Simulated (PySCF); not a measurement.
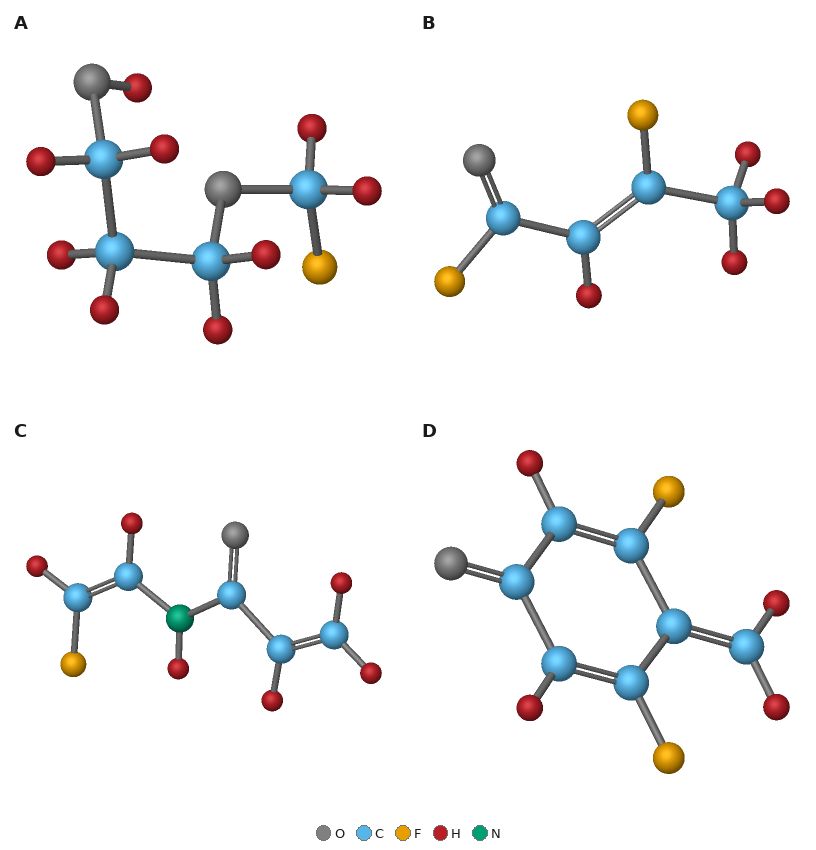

Simulated data, not a measurement (program: PySCF).

Question: Which panel belongs to which SMILES?
(1) OCCCOCF
(2) C/C(F)=C/C(=O)F
(3) C=C1C(F)=CC(=O)C=C1F
(4) C=CC(=O)N/C=C\F

Answer: A is (1), B is (2), C is (4), D is (3).

Time and hardware: 4 timed runs behind this (inputs of 11 to 16 atoms) took 27 to 53 s of wall time each, on one thread of various Arm Neoverse and Intel Xeon processors. The hosts were shared, so the times are rough.
